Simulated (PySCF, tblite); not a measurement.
# SiPH₅: deprotonation

Wanted: deprotonation for SiPH₅ (`[SiH3]P`).

Programs: tblite 0.8.0 and PySCF 2.14.0, with routines of our own; each step states its level. All values are computed. Atoms count from 0.

### Step 1. The starting structure

7 atoms, charge 0, multiplicity 1; geometry from: start built from the parent or by distance geometry.

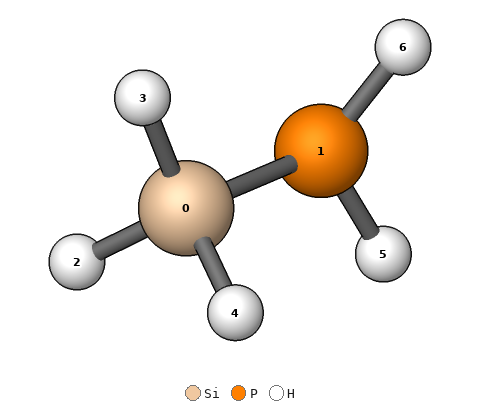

The starting geometry (silicon light orange, phosphorus orange, hydrogen white).

### Step 2. Optimising the geometry with GFN2-xTB

What the job is given:

```
{"job": {"kind": "relax", "xc": "GFN2-xTB", "basis": "xTB"}, "charge": 0, "multiplicity": 1}
Si    -0.878400     0.125200    -0.023000
P      1.246100    -0.138800    -0.286500
H     -1.525400    -0.751600    -1.014300
H     -1.291600     1.539800    -0.272300
H     -1.354600    -0.343500     1.316600
H      1.758500    -1.418500     0.143800
H      2.052100     0.997200     0.081600
```

Started as:

```sh
OMP_NUM_THREADS=1 python redox_run.py task.json out
```

The driver reads the jobs from task.json and runs them one after another.

The log of the run:

```text
step      E/eV     max force
  0    -183.81966    2.127
  1    -183.96821    1.692
  2    -184.28593    1.907
  3    -184.45862    1.972
  4    -184.55632    1.504
  5    -184.60147    0.830
  6    -184.62641    0.472
  7    -184.63279    0.429
  8    -184.65237    0.394
  9    -184.65883    0.373
 10    -184.67472    0.320
 11    -184.68334    0.348
 12    -184.69279    0.316
 13    -184.69747    0.153
 14    -184.69977    0.118
 15    -184.70109    0.108
 16    -184.70267    0.139
 17    -184.70457    0.136
 18    -184.70612    0.102
 19    -184.70689    0.068
 20    -184.70722    0.049
 21    -184.70745    0.057
 22    -184.70773    0.075
 23    -184.70807    0.077
 24    -184.70841    0.053
 25    -184.70859    0.036
 26    -184.70865    0.018
 27    -184.70868    0.020
 28    -184.70874    0.028
 29    -184.70883    0.039
 30    -184.70896    0.049
 31    -184.70907    0.040
 32    -184.70914    0.027
 33    -184.70920    0.042
 34    -184.70933    0.063
 35    -184.70961    0.091
 36    -184.71018    0.120
 37    -184.71099    0.143
 38    -184.71206    0.112
 39    -184.71295    0.035
 40    -184.71317    0.052
 41    -184.71335    0.049
 42    -184.71350    0.034
 43    -184.71368    0.027
 44    -184.71376    0.026
 45    -184.71386    0.021
 46    -184.71392    0.023
 47    -184.71395    0.010
 48    -184.71396    0.005
```

Relaxation path: (not every step is listed)

```csv
step,energy from step 0 (eV),largest force (eV/Å)
0,0.0000,2.1272
1,-0.1486,1.6924
2,-0.4663,1.9065
3,-0.6390,1.9722
4,-0.7367,1.5036
5,-0.7818,0.8305
6,-0.8067,0.4720
7,-0.8131,0.4286
8,-0.8327,0.3936
11,-0.8637,0.3481
14,-0.8801,0.1179
17,-0.8849,0.1365
20,-0.8876,0.0489
23,-0.8884,0.0766
26,-0.8890,0.0177
29,-0.8892,0.0389
32,-0.8895,0.0269
35,-0.8899,0.0913
38,-0.8924,0.1122
41,-0.8937,0.0493
43,-0.8940,0.0267
44,-0.8941,0.0257
45,-0.8942,0.0215
46,-0.8943,0.0226
47,-0.8943,0.0102
48,-0.8943,0.0054
```

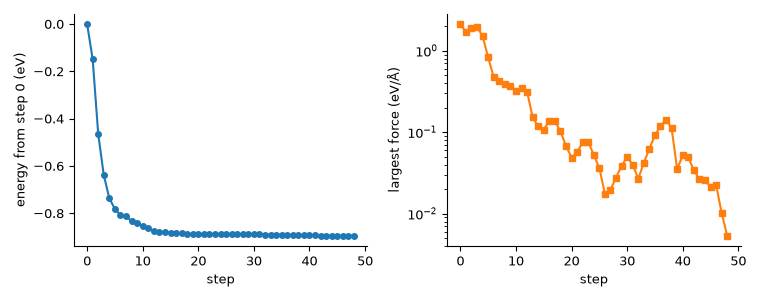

Energy and force, step by step.

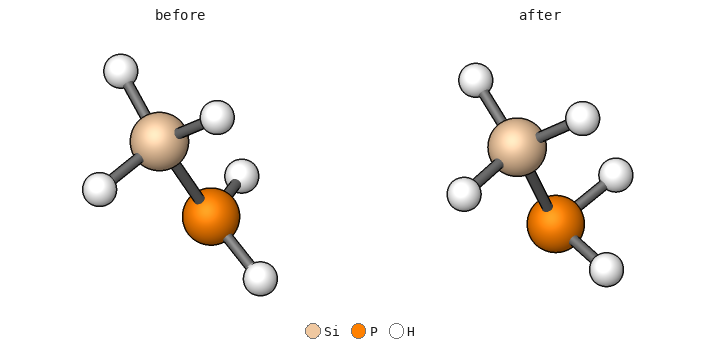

The geometry before (left) and after (right).

Distances of close pairs at the start and the end, largest changes first:

```csv
bond,before (Å),after (Å),change (Å)
Si0–P1,2.157,2.236,+0.079
P1–H5,1.444,1.383,-0.061
P1–H6,1.441,1.383,-0.058
Si0–H3,1.495,1.462,-0.033
Si0–H4,1.497,1.465,-0.032
Si0–H2,1.473,1.462,-0.011
```

The next job starts from the end point, and lists it.

### Step 3. Infrared spectrum with GFN2-xTB

What the job is given:

```
{"job": {"kind": "ir", "xc": "GFN2-xTB", "basis": "xTB"}, "charge": 0, "multiplicity": 1}
Si    -0.824564     0.111908    -0.067439
P      1.344270    -0.024700    -0.591956
H     -1.526149    -0.855707    -0.909334
H     -1.248648     1.476902    -0.374121
H     -1.096087    -0.177297     1.343041
H      1.566523    -1.227998     0.052373
H      1.791322     0.706700     0.493282
```

The log of the run:

```text
mode    cm-1     km/mol
  1     120.8      4.95
  2     455.9     42.09
  3     465.5     35.24
  4     493.9     16.61
  5     690.0     40.56
  6     708.6     15.43
  7     754.8    487.77
  8     768.4    221.07
  9     789.4    135.74
 10    1145.7     12.29
 11    2241.5    232.34
 12    2266.5     47.20
 13    2276.6    289.03
 14    2308.3    178.15
 15    2391.5    170.83
ZPE 106.929  H(298)-E 121.948  G(298)-E 37.499 kJ/mol  S 283.25 J/(mol K)
```

The strongest bands and the atoms that carry them (share of the mass-weighted mode):

```csv
cm⁻¹,km/mol,atoms
755,487.8,"H2 38 %, H3 38 %, H4 12 %"
768,221.1,"H2 40 %, H3 37 %, H4 15 %"
789,135.7,"H4 57 %, H3 22 %, H2 18 %"
2242,232.3,H4 97 %
2266,47.2,"H2 48 %, H3 40 %"
2277,289.0,"H3 51 %, H2 44 %"
2308,178.2,"H6 44 %, H5 43 %"
2392,170.8,"H5 48 %, H6 48 %"
```

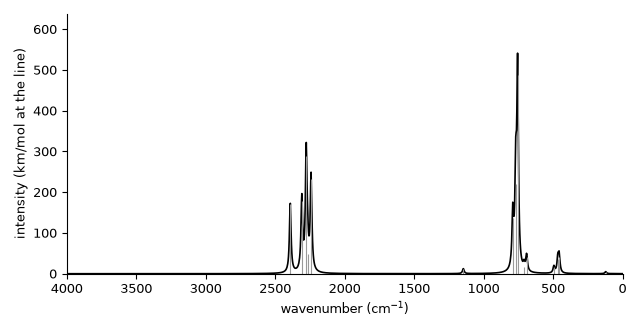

The infrared spectrum from these modes, unscaled. Lines are broadened to a width of 14 cm⁻¹ (Lorentzian).

### Step 4. Geometry optimisation at PBE0-D3(BJ)/ma-def2-SVP

Settings changed since step 3:

```diff
@@ -1,2 +1,2 @@
-{"job": {"kind": "ir", "xc": "GFN2-xTB", "basis": "xTB"}, "charge": 0, "multiplicity": 1}
+{"job": {"xc": "PBE0", "basis": "ma-def2-SVP", "d3": "d3bj", "grid": 1, "kind": "geom"}, "charge": 0, "multiplicity": 1}
 Si    -0.824564     0.111908    -0.067439
```

The log of the run:

```text
step   0  E = -633.38554740  max force = 0.025280
step   1  E = -633.38857825  max force = 0.005348
step   2  E = -633.38869682  max force = 0.000598
step   3  E = -633.38869848  max force = 0.000076
optimisation converged
```

Run time: 6.7 s. Hardware: 1 thread of Arm Neoverse N1, shared host.

Step by step:

```csv
step,energy from step 0 (eV),largest force component (eV/Å)
0,0.0000,1.3000
1,-0.0825,0.2750
2,-0.0857,0.0308
3,-0.0857,0.0039
```

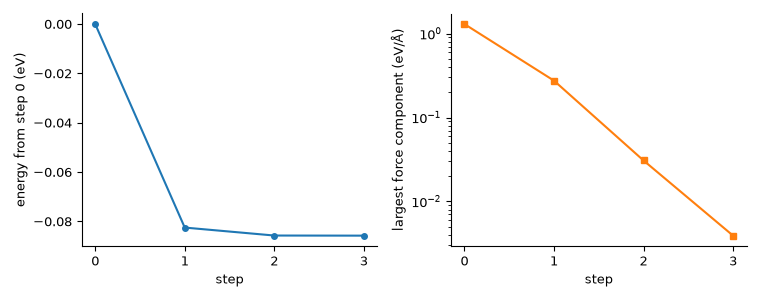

Energy and largest force along the relaxation.

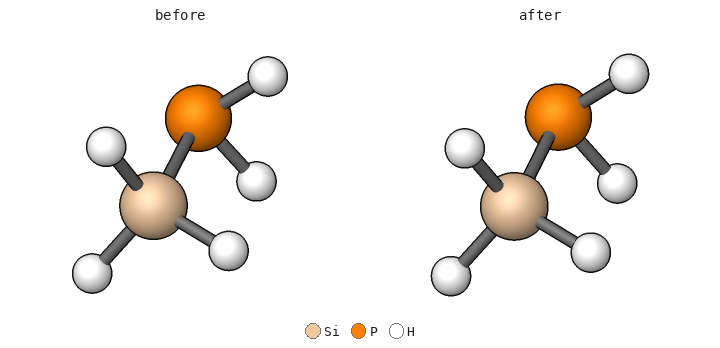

Before and after, at one scale.

Distances of close pairs at the start and the end, largest changes first:

```csv
bond,before (Å),after (Å),change (Å)
P1–H5,1.383,1.429,+0.046
P1–H6,1.383,1.429,+0.046
Si0–P1,2.236,2.267,+0.031
Si0–H3,1.462,1.493,+0.031
Si0–H2,1.462,1.493,+0.031
Si0–H4,1.465,1.494,+0.029
```

The final coordinates are the input of the step that follows.

```csv
at the end point,value
point group (found at 0.08 Å tolerance),Cs
"rotational constants (GHz, main isotopes)","50.923, 5.505, 5.479"
dipole moment (D),0.96
```

### Step 5. Harmonic vibrations (SiPH5): PBE0-D3(BJ)/ma-def2-SVP

What the job is given:

```
{"job": {"xc": "PBE0", "basis": "ma-def2-SVP", "d3": "d3bj", "grid": 2, "kind": "hessian"}, "charge": 0, "multiplicity": 1}
Si    -0.818740     0.108483    -0.063243
P      1.376204    -0.018778    -0.615746
H     -1.563666    -0.865908    -0.914846
H     -1.289396     1.490317    -0.377208
H     -1.095678    -0.187861     1.374975
H      1.584426    -1.270416     0.041024
H      1.817419     0.753376     0.502446
```

The log of the run:

```text
coarse grid: 6352 points
cycle   1  E = -633.3124367383  dE = -2.292e-01  |g| = 1.047e-01  |ddm| = 2.196e+00
cycle   2  E = -633.3144146119  dE = -1.978e-03  |g| = 7.456e-02  |ddm| = 2.823e-01
cycle   3  E = -633.3163792715  dE = -1.965e-03  |g| = 1.455e-02  |ddm| = 1.394e-01
cycle   4  E = -633.3164632594  dE = -8.399e-05  |g| = 1.949e-03  |ddm| = 2.737e-02
cycle   5  E = -633.3164650963  dE = -1.837e-06  |g| = 5.383e-04  |ddm| = 4.719e-03
final grid: 50712 points
cycle   6  E = -633.3886799978  dE = -4.590e-06  |g| = 1.674e-03  |ddm| = 1.870e-02
cycle   7  E = -633.3886801373  dE = -1.395e-07  |g| = 1.550e-03  |ddm| = 5.068e-03
cycle   8  E = -633.3886809946  dE = -8.573e-07  |g| = 6.400e-05  |ddm| = 2.531e-03
cycle   9  E = -633.3886809964  dE = -1.761e-09  |g| = 2.401e-05  |ddm| = 1.548e-04
cycle  10  E = -633.3886809966  dE = -2.349e-10  |g| = 7.037e-06  |ddm| = 4.760e-05
cycle  11  E = -633.3886809967  dE = -2.342e-11  |g| = 4.136e-07  |ddm| = 1.090e-05
converged SCF energy = -633.3886809967

mode    cm-1
  1     172.3
  2     454.1
  3     464.2
  4     479.7
  5     721.1
  6     781.8
  7     893.1
  8     931.6
  9     943.1
 10    1091.3
 11    2225.6
 12    2239.0
 13    2243.9
 14    2404.0
 15    2420.0
ZPE 110.443  H(298)-E 124.878  G(298)-E 41.441 kJ/mol  S 279.85 J/(mol K)
```

Run time: 41 s. Hardware: 1 thread of Arm Neoverse N1, shared host; peak memory 0.94 GiB.

Zero-point energy 110.44 kJ/mol (xTB gave 106.93).

### Step 6. Single point (SiPH5): wB97X-D3(BJ)/ma-def2-TZVP

Geometry: PBE0-D3(BJ)/ma-def2-SVP.

Settings changed since step 5:

```diff
@@ -1,2 +1,2 @@
-{"job": {"xc": "PBE0", "basis": "ma-def2-SVP", "d3": "d3bj", "grid": 2, "kind": "hessian"}, "charge": 0, "multiplicity": 1}
+{"job": {"kind": "sp", "xc": "wB97X", "basis": "ma-def2-TZVP", "d3": "d3bj", "grid": 2}, "charge": 0, "multiplicity": 1}
 Si    -0.818740     0.108483    -0.063243
```

The log of the run:

```text
coarse grid: 6352 points
cycle   1  E = -633.9000245929  dE = -3.099e-01  |g| = 1.925e-01  |ddm| = 1.722e+00
cycle   2  E = -633.9123872711  dE = -1.236e-02  |g| = 8.282e-02  |ddm| = 1.954e-01
cycle   3  E = -633.9141156163  dE = -1.728e-03  |g| = 1.983e-02  |ddm| = 7.966e-02
cycle   4  E = -633.9143069517  dE = -1.913e-04  |g| = 5.490e-03  |ddm| = 2.804e-02
cycle   5  E = -633.9143212504  dE = -1.430e-05  |g| = 1.091e-03  |ddm| = 8.821e-03
cycle   6  E = -633.9143224100  dE = -1.160e-06  |g| = 2.921e-04  |ddm| = 3.175e-03
final grid: 50712 points
cycle   7  E = -633.9158783019  dE = -8.034e-06  |g| = 1.314e-03  |ddm| = 9.528e-03
cycle   8  E = -633.9158786108  dE = -3.089e-07  |g| = 6.722e-04  |ddm| = 1.600e-03
cycle   9  E = -633.9158786869  dE = -7.606e-08  |g| = 8.232e-05  |ddm| = 6.500e-04
cycle  10  E = -633.9158786898  dE = -2.902e-09  |g| = 2.012e-05  |ddm| = 1.607e-04
converged SCF energy = -633.9158786898
```

Run time: 5.1 s. Hardware: 1 thread of Arm Neoverse N1, shared host.

The fields below are evaluated on a grid from the run's orbitals.

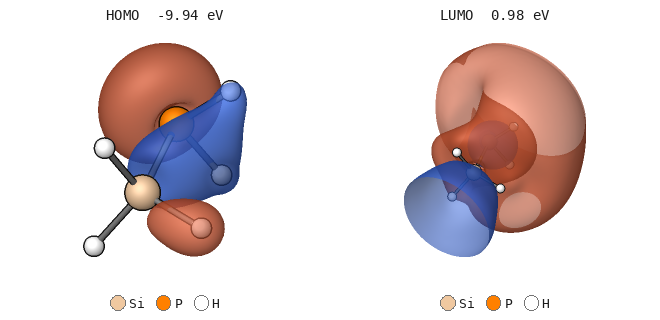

Frontier orbitals at wB97X/ma-def2-TZVP; each surface holds 70 % of the orbital's density, blue and red mark the sign. The LUMO is diffuse and is cut off by the edge of the grid.

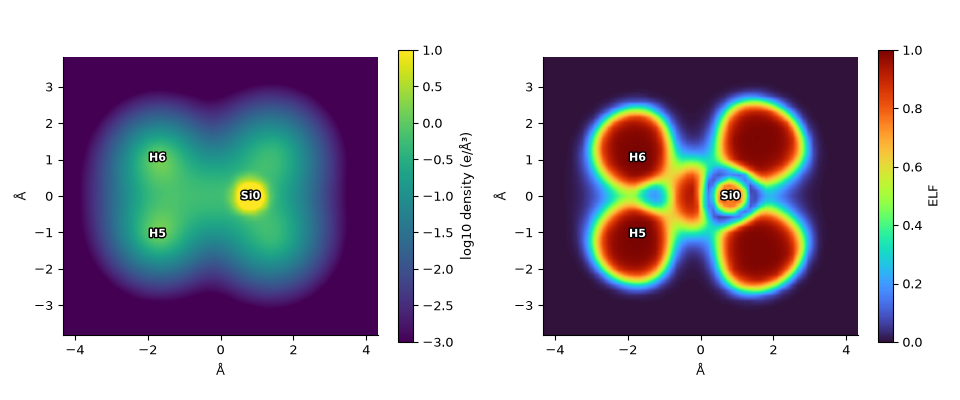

Density (left) and ELF (right) in a plane through or near 3 of the atoms.

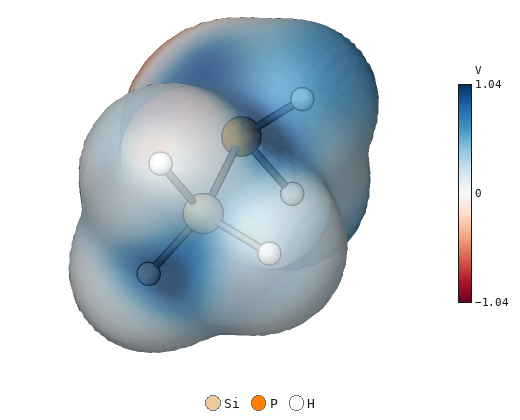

Electrostatic potential on the surface of density 0.002 e/bohr³; red is low, blue high. It runs from -0.71 V near P1 to 1.04 V near H4.

### Step 7. Optimising the geometry with GFN2-xTB

This step treats SiPH4−, `[SiH3][PH-]`.

What the job is given:

```
{"job": {"kind": "relax", "xc": "GFN2-xTB", "basis": "xTB"}, "charge": -1, "multiplicity": 1}
Si    -0.802500     0.102400    -0.068500
P      1.365500    -0.010100    -0.638800
H     -1.546200    -0.873500    -0.911700
H     -1.291900     1.504900    -0.397800
H     -1.098900    -0.191700     1.386300
H      1.806400     0.751700     0.493700
```

The log of the run:

```text
step      E/eV     max force
  0    -176.02184    1.695
  1    -176.11676    1.051
  2    -176.18334    0.866
  3    -176.19935    0.379
  4    -176.21090    0.263
  5    -176.22123    0.341
  6    -176.22438    0.240
  7    -176.22981    0.206
  8    -176.23177    0.135
  9    -176.23287    0.075
 10    -176.23320    0.075
 11    -176.23369    0.111
 12    -176.23431    0.122
 13    -176.23486    0.083
 14    -176.23508    0.032
 15    -176.23513    0.023
 16    -176.23517    0.025
 17    -176.23525    0.042
 18    -176.23537    0.045
 19    -176.23547    0.026
 20    -176.23552    0.019
 21    -176.23555    0.019
 22    -176.23561    0.040
 23    -176.23574    0.068
 24    -176.23601    0.096
 25    -176.23640    0.102
 26    -176.23672    0.063
 27    -176.23687    0.027
 28    -176.23690    0.025
 29    -176.23693    0.021
 30    -176.23700    0.025
 31    -176.23709    0.029
 32    -176.23717    0.021
 33    -176.23719    0.013
 34    -176.23720    0.010
 35    -176.23721    0.010
 36    -176.23722    0.012
 37    -176.23724    0.011
 38    -176.23725    0.010
 39    -176.23725    0.006
```

The steps of the relaxation: (not every step is listed)

```csv
step,energy from step 0 (eV),largest force (eV/Å)
0,0.0000,1.6947
1,-0.0949,1.0514
2,-0.1615,0.8663
3,-0.1775,0.3795
4,-0.1891,0.2625
5,-0.1994,0.3408
6,-0.2025,0.2402
7,-0.2080,0.2057
8,-0.2099,0.1347
10,-0.2114,0.0750
12,-0.2125,0.1219
14,-0.2132,0.0318
16,-0.2133,0.0247
18,-0.2135,0.0449
20,-0.2137,0.0194
22,-0.2138,0.0398
24,-0.2142,0.0961
26,-0.2149,0.0631
28,-0.2151,0.0251
30,-0.2152,0.0251
32,-0.2153,0.0214
34,-0.2154,0.0103
35,-0.2154,0.0100
36,-0.2154,0.0124
37,-0.2154,0.0114
38,-0.2154,0.0100
39,-0.2154,0.0060
```

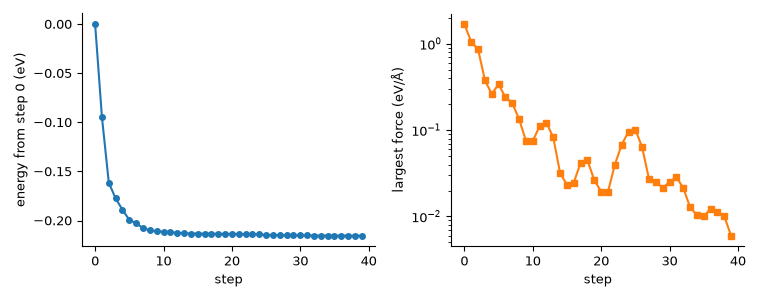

Energy and force, step by step.

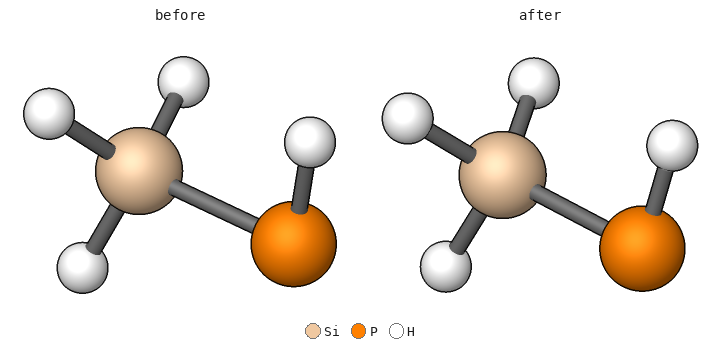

The geometry before (left) and after (right).

Close pairs (by a distance rule), those that changed most:

```csv
bond,before (Å),after (Å),change (Å)
Si0–P1,2.245,2.146,-0.099
P1–H5,1.434,1.357,-0.077
Si0–H3,1.521,1.483,-0.038
Si0–H4,1.514,1.483,-0.030
Si0–H2,1.489,1.470,-0.019
```

The final coordinates are the input of the step that follows.

### Step 8. Infrared spectrum with GFN2-xTB

What the job is given:

```
{"job": {"kind": "ir", "xc": "GFN2-xTB", "basis": "xTB"}, "charge": -1, "multiplicity": 1}
Si    -0.722802     0.110679    -0.077955
P      1.362771    -0.113975    -0.531203
H     -1.510692    -0.804180    -0.916512
H     -1.313441     1.452644    -0.301345
H     -1.139564    -0.178786     1.315720
H      1.756117     0.817227     0.374524
```

The log of the run:

```text
mode    cm-1     km/mol
  1     171.1      7.70
  2     499.1     52.79
  3     529.4     81.16
  4     603.6      6.72
  5     782.9    122.76
  6     820.5    164.10
  7     834.9    624.69
  8     882.9    295.09
  9    2000.4    578.84
 10    2044.7    495.69
 11    2146.3    330.67
 12    2396.2    406.97
ZPE 82.017  H(298)-E 95.812  G(298)-E 14.065 kJ/mol  S 274.18 J/(mol K)
```

The strongest bands and the atoms that carry them (share of the mass-weighted mode):

```csv
cm⁻¹,km/mol,atoms
783,122.8,H5 70 %
820,164.1,"H2 57 %, H3 20 %, H4 20 %"
835,624.7,"H2 43 %, H3 17 %, H4 17 %, H5 12 %"
883,295.1,"H4 47 %, H3 47 %"
2000,578.8,"H4 48 %, H3 48 %"
2045,495.7,"H3 49 %, H4 48 %"
2146,330.7,H2 95 %
2396,407.0,H5 96 %
```

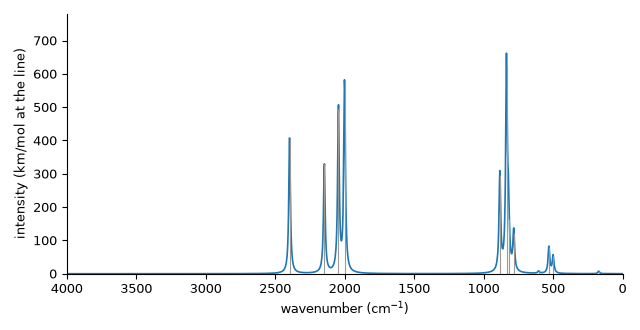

The infrared spectrum from these modes, unscaled. Lines are broadened to a width of 14 cm⁻¹ (Lorentzian).

### Step 9. Optimising the geometry at PBE0-D3(BJ)/ma-def2-SVP

This step treats SiPH₄−, `[SiH3][PH-]`.

Settings changed since step 8:

```diff
@@ -1,2 +1,2 @@
-{"job": {"kind": "ir", "xc": "GFN2-xTB", "basis": "xTB"}, "charge": -1, "multiplicity": 1}
+{"job": {"xc": "PBE0", "basis": "ma-def2-SVP", "d3": "d3bj", "grid": 1, "kind": "geom"}, "charge": -1, "multiplicity": 1}
 Si    -0.722802     0.110679    -0.077955
```

The log of the run:

```text
step   0  E = -632.81538597  max force = 0.030572
step   1  E = -632.82092608  max force = 0.008285
step   2  E = -632.82118015  max force = 0.001687
step   3  E = -632.82119180  max force = 0.000267
optimisation converged
```

It took 5.5 s on 1 thread of Arm Neoverse N1, shared host.

The steps of the relaxation:

```csv
step,energy from step 0 (eV),largest force component (eV/Å)
0,0.0000,1.5721
1,-0.1508,0.4260
2,-0.1577,0.0867
3,-0.1580,0.0137
```

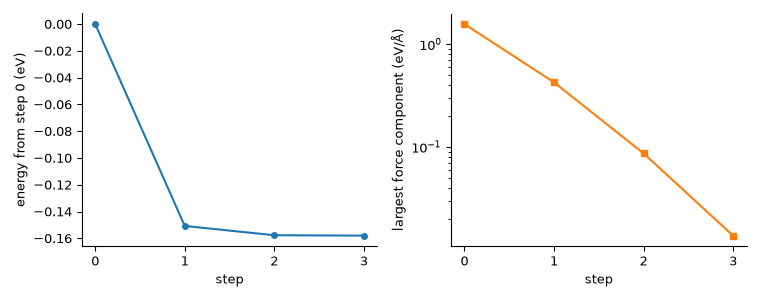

Energy and force, step by step.

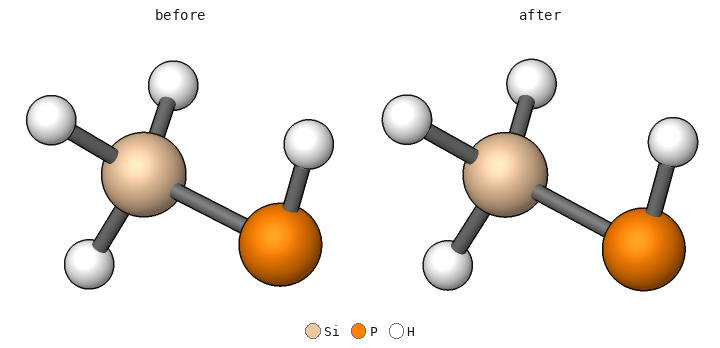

Before and after, at one scale.

Close pairs (by a distance rule), those that changed most:

```csv
bond,before (Å),after (Å),change (Å)
P1–H5,1.357,1.441,+0.084
Si0–P1,2.146,2.193,+0.047
Si0–H2,1.470,1.515,+0.045
Si0–H3,1.483,1.525,+0.042
Si0–H4,1.483,1.525,+0.042
```

The final coordinates are the input of the step that follows.

```csv
at the end point,value
point group (found at 0.08 Å tolerance),Cs
"rotational constants (GHz, main isotopes)","66.142, 5.981, 5.836"
```

[end of part 1 of 3]
